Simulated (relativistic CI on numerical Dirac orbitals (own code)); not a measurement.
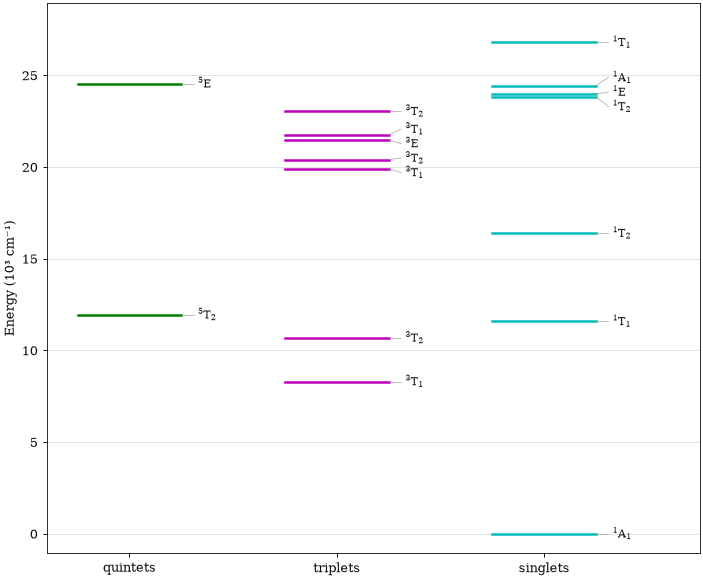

Terms of d⁶ with B = 360 and C = 1,530 cm⁻¹ in a field of Oh symmetry with 10Dq = 12,600 cm⁻¹. Parametric ligand-field model of a d shell (Racah B and C, crystal field, no spin-orbit coupling), computed by exact diagonalisation.

### What absorption bands follow from this ladder?

The ground term is ¹A₁, low spin, with 0.0 electrons in the e pair. Lowest spin-allowed bands: ¹T₁ at 11,600 cm⁻¹, ¹T₂ at 16,400 cm⁻¹ and ¹T₂ at 23,800 cm⁻¹. Lowest spin-forbidden terms: ³T₁ at 8,300 cm⁻¹ and ³T₂ at 10,700 cm⁻¹.
